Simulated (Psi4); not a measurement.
# Property calculation, with input and output: CH$_{3}$F$_{3}$Ti

CH$_{3}$F$_{3}$Ti, SMILES [CH3][Ti]([F])([F])[F], computed with PBE0/def2-TZVPP, RKS, dispersion D4 (Psi4 1.11).

The geometry was optimised with PBE0/def2-TZVP.

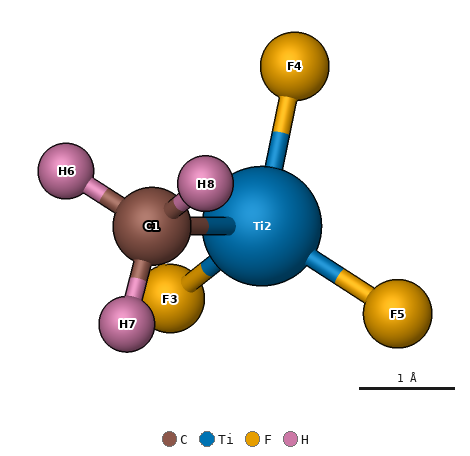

*The input geometry (ball-and-stick view, seen at a tilt; atoms are numbered from 1 in the order of the input). Sticks mark near contacts.*

Input file (calc.inp)
```
memory 3.3 GB

molecule {
  C     -0.916431    -0.008088     0.534961
  Ti     0.837747     0.041176    -0.496980
  F      1.833872    -1.219730     0.195590
  F      0.418014    -0.263316    -2.168037
  F      1.495297     1.641953    -0.238828
  H     -1.385835    -0.985989     0.395444
  H     -0.711718     0.157915     1.596303
  H     -1.576432     0.777620     0.156444
  symmetry c1
}

set reference rks
set scf_type df
set dft_radial_points 99
set dft_spherical_points 590

e_tot, wfn = energy('pbe0-d4/def2-TZVPP', return_wfn=True)
oeprop(wfn, 'DIPOLE', 'MULLIKEN_CHARGES', 'LOWDIN_CHARGES', 'WIBERG_LOWDIN_INDICES', title='PBE0-D4')
```

Run on 2 threads of Intel Xeon @ 2.50GHz (Skylake/Cascade Lake), 64 GiB of memory available, shared host.

Run as:
```bash
psi4 calc.inp calc.out -n 2
```

The program's output
```
Psi4 1.11 release

   => Loading Basis Set <=

    Name: DEF2-TZVPP
    Role: ORBITAL
    Keyword: BASIS

   => PBE0-D4(BJ,EEQ)ATM: Empirical Dispersion <=

        a1 =       0.400856
        a2 =       5.029288
       alp =      16.000000
        s6 =       1.000000
        s8 =       1.200655
        s9 =       1.000000
        ga =       3.000000
        gc =       2.000000
        wf =       6.000000

         ---------------------------------------------------------
                                   SCF
                              RKS Reference
                        2 Threads,   3147 MiB Core
         ---------------------------------------------------------

  ==> Geometry <==

    Molecular point group: c1
    Full point group: C1

    Geometry (in Angstrom), charge = 0, multiplicity = 1:

       Center              X                  Y                   Z               Mass
    ------------   -----------------  -----------------  -----------------  -----------------
         C           -1.722145344273    -0.048477390324     1.012221477639    12.000000000000
         TI           0.032032655727     0.000786609676    -0.019719522361    47.947941980000
         F            1.028157655727    -1.260119390324     0.672850477639    18.998403162730
         F           -0.387700344273    -0.303705390324    -1.690776522361    18.998403162730
         F            0.689582655727     1.601563609676     0.238432477639    18.998403162730
         H           -2.191549344273    -1.026378390324     0.872704477639     1.007825032230
         H           -1.517432344273     0.117525609676     2.073563477639     1.007825032230
         H           -2.382146344273     0.737230609676     0.633704477639     1.007825032230

  Running in c1 symmetry.

  Rotational constants: A =      0.10399  B =      0.10385  C =      0.10230 [cm^-1]
  Rotational constants: A =   3117.68321  B =   3113.41123  C =   3066.83432 [MHz]
  Nuclear repulsion =  321.870873267271691

  Charge       = 0
  Multiplicity = 1
  Electrons    = 58
  Nalpha       = 29
  Nbeta        = 29

  ==> Algorithm <==

  SCF Algorithm Type is DF.
  DIIS enabled.
  MOM disabled.
  Fractional occupation disabled.
  Guess Type is SAD.
  Energy threshold   = 1.00e-06
  Density threshold  = 1.00e-06
  Integral threshold = 1.00e-12

  ==> Primary Basis <==

  Basis Set: DEF2-TZVPP
    Blend: DEF2-TZVPP
    Number of shells: 80
    Number of basis functions: 230
    Number of Cartesian functions: 269
    Spherical Harmonics?: true
    Max angular momentum: 4

  ==> DFT Potential <==

   => LibXC <=

    Version 7.1.2

   => Composite Functional: PBE0-D4BJEEQATM <=

    PBE0-d4bjeeqatm Hyb-GGA Exchange-Correlation Functional

    Deriv               =              1
    GGA                 =           TRUE
    Meta                =          FALSE

    Exchange Hybrid     =           TRUE
    MP2 Hybrid          =          FALSE

   => Exchange Functionals <=

    0.7500   Perdew, Burke & Ernzerhof

   => Exact (HF) Exchange <=

    0.2500               HF

   => Correlation Functionals <=

    1.0000   Perdew, Burke & Ernzerhof

   => LibXC Density Thresholds  <==

    XC_HYB_GGA_XC_PBEH:  1.00E-15

   => Molecular Quadrature <=

    Radial Scheme          =       TREUTLER
    Pruning Scheme         =           NONE
    Nuclear Scheme         =       TREUTLER

    Blocking Scheme        =         OCTREE
    BS radius alpha        =              1
    Pruning alpha          =              1
    Radial Points          =             99
    Spherical Points       =            590
    Total Points           =         446694
    Total Blocks           =           3247
    Max Points             =            256
    Max Functions          =            219
    Weights Tolerance      =       1.00E-15

   => Loading Basis Set <=

    Name: (DEF2-TZVPP AUX)
    Role: JKFIT
    Keyword: DF_BASIS_SCF

  ==> Integral Setup <==

  DFHelper Memory: AOs need 0.252 GiB; user supplied 0.330 GiB.
  SCF_SUBTYPE=INCORE selected. In-core MEM_DF algorithm will be used.
  Using in-core AOs.

  ==> MemDFJK: Density-Fitted J/K Matrices <==

    J tasked:                   Yes
    K tasked:                   Yes
    wK tasked:                   No
    Memory [MiB]:               338
    Algorithm:                 Core
    Schwarz Cutoff:           1E-12
    Mask sparsity (%):       5.4669
    Fitting Condition:        1E-10

   => Auxiliary Basis Set <=

  Basis Set: (DEF2-TZVPP AUX)
    Blend: DEF2-UNIVERSAL-JKFIT
    Number of shells: 176
    Number of basis functions: 624
    Number of Cartesian functions: 805
    Spherical Harmonics?: true
    Max angular momentum: 6

  Cached 100.0% of DFT collocation blocks in 1.975 [GiB].

  Minimum eigenvalue in the overlap matrix is 4.8475977533E-04.
  Reciprocal condition number of the overlap matrix is 6.3753666349E-05.
    Using symmetric orthogonalization.

  ==> Pre-Iterations <==

  SCF Guess: Superposition of Atomic Densities via on-the-fly atomic UHF (no occupation information).

   -------------------------
    Irrep   Nso     Nmo
   -------------------------
     A        230     230
   -------------------------
    Total     230     230
   -------------------------

  ==> Iterations <==

                           Total Energy        Delta E     RMS |[F,P]|

   @DF-RKS iter SAD: -1187.41799271360901   -1.18742e+03   0.00000e+00
   @DF-RKS iter   1: -1188.22587342499332   -8.07881e-01   5.06435e-03 ADIIS/DIIS
   @DF-RKS iter   2: -1183.81376782349184    4.41211e+00   1.82128e-02 ADIIS/DIIS
   @DF-RKS iter   3: -1188.57400265337537   -4.76023e+00   2.76493e-03 ADIIS/DIIS
   @DF-RKS iter   4: -1188.73400448970642   -1.60002e-01   9.77502e-04 ADIIS/DIIS
   @DF-RKS iter   5: -1188.75080069635351   -1.67962e-02   2.80988e-04 ADIIS/DIIS
   @DF-RKS iter   6: -1188.75252493888320   -1.72424e-03   2.82355e-05 DIIS
   @DF-RKS iter   7: -1188.75254136760100   -1.64287e-05   8.07403e-06 DIIS
   @DF-RKS iter   8: -1188.75254281115463   -1.44355e-06   1.63687e-06 DIIS
   @DF-RKS iter   9: -1188.75254286381551   -5.26609e-08   7.84499e-07 DIIS
  Energy and wave function converged.

  ==> Post-Iterations <==

   Electrons on quadrature grid:
      Ntotal   =   57.9999963677 ; deviation = -3.632e-06

    Orbital Energies [Eh]
    ---------------------

    Doubly Occupied:

       1A   -179.206618     2A    -24.775052     3A    -24.774947
       4A    -24.774923     5A    -20.099750     6A    -16.779421
       7A    -16.779412     8A    -16.777732     9A    -10.226812
      10A     -2.504938    11A     -1.616244    12A     -1.616202
      13A     -1.595480    14A     -1.198869    15A     -1.183975
      16A     -1.183968    17A     -0.721344    18A     -0.495216
      19A     -0.495190    20A     -0.486730    21A     -0.474816
      22A     -0.474708    23A     -0.458762    24A     -0.453486
      25A     -0.453466    26A     -0.440976    27A     -0.431601
      28A     -0.431513    29A     -0.327045

    Virtual:

      30A     -0.091351    31A     -0.091258    32A     -0.042742
      33A     -0.041867    34A     -0.041748    35A     -0.002176
      36A      0.058062    37A      0.076894    38A      0.076987
      39A      0.104640    40A      0.104664    41A      0.126925
      42A      0.127264    43A      0.127303    44A      0.170638
      45A      0.170677    46A      0.182158    47A      0.221021
      48A      0.263404    49A      0.282807    50A      0.282847
      51A      0.355336    52A      0.362554    53A      0.362814
      54A      0.437844    55A      0.449068    56A      0.449224
      57A      0.508374    58A      0.508648    59A      0.573081
      60A      0.579589    61A      0.579701    62A      0.602961
      63A      0.616162    64A      0.657413    65A      0.657492
      66A      0.659807    67A      0.685069    68A      0.685168
      69A      0.720676    70A      0.720678    71A      0.766326
      72A      0.798266    73A      0.798418    74A      0.831165
      75A      0.837603    76A      0.914580    77A      0.914952
      78A      0.927321    79A      0.986164    80A      0.986290
      81A      0.999481    82A      1.043204    83A      1.043468
      84A      1.060099    85A      1.156745    86A      1.196212
      87A      1.196329    88A      1.276177    89A      1.276345
      90A      1.284949    91A      1.321641    92A      1.321711
      93A      1.396489    94A      1.408031    95A      1.408111
      96A      1.484116    97A      1.484238    98A      1.490911
      99A      1.565492   100A      1.613744   101A      1.764906
     102A      1.764974   103A      1.820153   104A      1.843651
     105A      1.852211   106A      1.852645   107A      2.008279
     108A      2.008492   109A      2.069587   110A      2.069965
     111A      2.085917   112A      2.101971   113A      2.102390
     114A      2.240124   115A      2.240907   116A      2.277278
     117A      2.318462   118A      2.320624   119A      2.338963
     120A      2.390814   121A      2.544131   122A      2.544293
     123A      2.562791   124A      2.658957   125A      2.703998
     126A      2.704224   127A      2.793234   128A      2.793685
     129A      2.796210   130A      2.797297   131A      2.887893
     132A      2.888233   133A      2.908099   134A      2.930894
     135A      2.931235   136A      2.952531   137A      3.019341
     138A      3.019733   139A      3.023991   140A      3.036362
     141A      3.097202   142A      3.097382   143A      3.129948
     144A      3.130203   145A      3.159277   146A      3.159417
     147A      3.198046   148A      3.240947   149A      3.241350
     150A      3.287308   151A      3.340501   152A      3.455769
     153A      3.456865   154A      3.485640   155A      3.486216
     156A      3.544553   157A      3.581031   158A      3.581781
     159A      3.633429   160A      3.643519   161A      3.719323
     162A      3.719478   163A      3.748396   164A      3.859793
     165A      3.883321   166A      3.883584   167A      3.944706
     168A      3.968350   169A      3.968743   170A      4.050496
     171A      4.050575   172A      4.059010   173A      4.135808
     174A      4.136011   175A      4.273699   176A      4.408234
     177A      4.481371   178A      4.481443   179A      4.567866
     180A      4.568054   181A      4.616614   182A      5.054854
     183A      5.055192   184A      5.142063   185A      5.157603
     186A      5.208743   187A      5.301402   188A      5.301745
     189A      5.564159   190A      5.564411   191A      6.866929
     192A      6.868167   193A      6.868209   194A      6.872115
     195A      6.872159   196A      6.878877   197A      6.882005
     198A      6.908521   199A      6.908759   200A      6.912131
     201A      6.912233   202A      6.916203   203A      7.006984
     204A      7.007168   205A      7.013819   206A      7.032608
     207A      7.033423   208A      7.038233   209A      7.124730
     210A      7.202334   211A      7.202690   212A      8.297720
     213A      8.336785   214A      8.336997   215A      8.357628
     216A      8.357884   217A      8.366172   218A      8.622324
     219A      8.622351   220A      8.682221   221A      8.716529
     222A      8.716759   223A      8.772079   224A      8.785887
     225A      8.994798   226A      8.994874   227A     23.543766
     228A     57.073039   229A     57.127291   230A     57.127752

    Final Occupation by Irrep:
              A
    DOCC [    29 ]
    NA   [    29 ]
    NB   [    29 ]

  @DF-RKS Final Energy: -1188.75254286381551

   => Energetics <=

    Nuclear Repulsion Energy =            321.8708732672716906
    One-Electron Energy =               -2276.1600802175325953
    Two-Electron Energy =                 825.7017522240334984
    DFT Exchange-Correlation Energy =     -60.1608480989130072
    Empirical Dispersion Energy =          -0.0042400386750801
    VV10 Nonlocal Energy =                  0.0000000000000000
    Total Energy =                      -1188.7525428638155063

Computation Completed

Properties will be evaluated at   0.000000,   0.000000,   0.000000 [a0]

Properties computed using the SCF density matrix

 Multipole Moments:

 ------------------------------------------------------------------------------------
     Multipole            Electronic (a.u.)      Nuclear  (a.u.)        Total (a.u.)
 ------------------------------------------------------------------------------------

 L = 1.  Multiply by 2.5417464519 to convert [e a0] to [Debye]
 Dipole X            :          6.5547989           -7.0844358           -0.5296369
 Dipole Y            :          0.1843069           -0.1994259           -0.0151190
 Dipole Z            :         -3.8571794            4.1650125            0.3078331
 Magnitude           :                                                    0.6127846

 ------------------------------------------------------------------------------------

	total time  =         19 seconds =       0.32 minutes

Properties will be evaluated at   0.000000,   0.000000,   0.000000 [a0]

Properties computed using the PBE0-D4 density matrix

 Multipole Moments:

 ------------------------------------------------------------------------------------
     Multipole            Electronic (a.u.)      Nuclear  (a.u.)        Total (a.u.)
 ------------------------------------------------------------------------------------

 L = 1.  Multiply by 2.5417464519 to convert [e a0] to [Debye]
 Dipole X            :          6.5547989           -7.0844358           -0.5296369
 Dipole Y            :          0.1843069           -0.1994259           -0.0151190
 Dipole Z            :         -3.8571794            4.1650125            0.3078331
 Magnitude           :                                                    0.6127846

 ------------------------------------------------------------------------------------
  Mulliken Charges: (a.u.)
   Center  Symbol    Alpha    Beta     Spin     Total
       1     C     3.23899  3.23899  0.00000 -0.47799
       2    TI    10.39993 10.39993  0.00000  1.20014
       3     F     4.68109  4.68109  0.00000 -0.36219
       4     F     4.68117  4.68117  0.00000 -0.36234
       5     F     4.68108  4.68108  0.00000 -0.36217
       6     H     0.43925  0.43925  0.00000  0.12150
       7     H     0.43921  0.43921  0.00000  0.12159
       8     H     0.43927  0.43927  0.00000  0.12146

   Total alpha = 29.00000, Total beta = 29.00000, Total charge = -0.00000

  Lowdin Charges: (a.u.)
   Center  Symbol    Alpha    Beta     Spin     Total
       1     C     3.00699  3.00699  0.00000 -0.01398
       2    TI    11.13011 11.13011  0.00000 -0.26023
       3     F     4.46687  4.46687  0.00000  0.06626
       4     F     4.46689  4.46689  0.00000  0.06622
       5     F     4.46681  4.46681  0.00000  0.06637
       6     H     0.48745  0.48745  0.00000  0.02509
       7     H     0.48745  0.48745  0.00000  0.02510
       8     H     0.48742  0.48742  0.00000  0.02515

  Total alpha = 29.00000, Total beta = 29.00000, Total charge = -0.00000

  Wiberg Bond Indices using Orthogonal Lowdin Orbitals:

  Irrep: 1 Size: 8 x 8

                 1                   2                   3                   4                   5

    1     0.00000000000000     1.20581581046261     0.04318197061273     0.04311536577258     0.04325123125581
    2     1.20581581046261     0.00000000000000     1.88156229081521     1.88183084228737     1.88173037193613
    3     0.04318197061273     1.88156229081521     0.00000000000000     0.02575928202181     0.02583932643357
    4     0.04311536577258     1.88183084228737     0.02575928202181     0.00000000000000     0.02573242011104
    5     0.04325123125581     1.88173037193613     0.02583932643357     0.02573242011104     0.00000000000000
    6     0.93204802406657     0.16582992034053     0.00261076462956     0.00273482367289     0.00377338253279
    7     0.93209190633337     0.16579958673051     0.00274232360448     0.00375448498530     0.00262252796037
    8     0.93199638948268     0.16578685158105     0.00376429772239     0.00260678624842     0.00274181698800

                 6                   7                   8

    1     0.93204802406657     0.93209190633337     0.93199638948268
    2     0.16582992034053     0.16579958673051     0.16578685158105
    3     0.00261076462956     0.00274232360448     0.00376429772239
    4     0.00273482367289     0.00375448498530     0.00260678624842
    5     0.00377338253279     0.00262252796037     0.00274181698800
    6     0.00000000000000     0.08897436114936     0.08901725178933
    7     0.08897436114936     0.00000000000000     0.08897255704407
    8     0.08901725178933     0.08897255704407     0.00000000000000

  Atomic Valences:

 #  #
 Irrep: 1
      1:    4.131500697986339
      2:    7.348355674153406
      3:    1.985460255839752
      4:    1.985534005099416
      5:    1.985691077217714
      6:    1.284988528181028
      7:    1.284957747807450
      8:    1.284885950855933

    Psi4 run time: 0:00:19.69
```

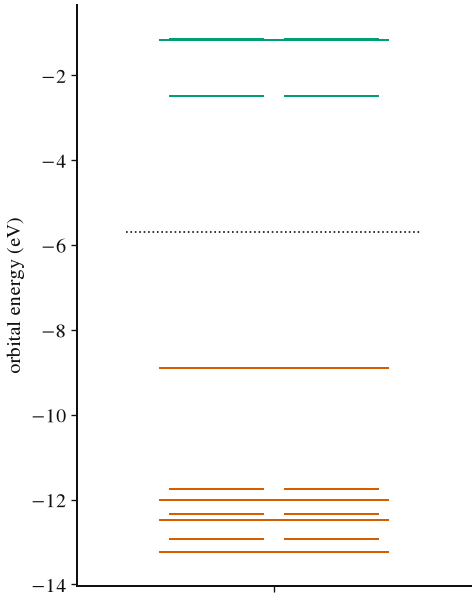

*Orbital energies near the frontier; the dotted line parts filled from empty levels, and levels within 0.02 eV of each other stand side by side.*

Highest filled −8.90 eV, lowest empty −2.49 eV, 6.41 eV apart.

Results in brief

| quantity | value |
| --- | --- |
| outcome | converged |
| total energy | −1188.752543 hartree |
| dispersion energy | −0.004240 hartree |
| basis functions | 230 |
| HOMO | −8.90 eV |
| LUMO | −2.49 eV |
| dipole moment | 1.56 D |
| wall time | 22 s (CPU time 63 s) |
| peak memory | 2.6 GiB |
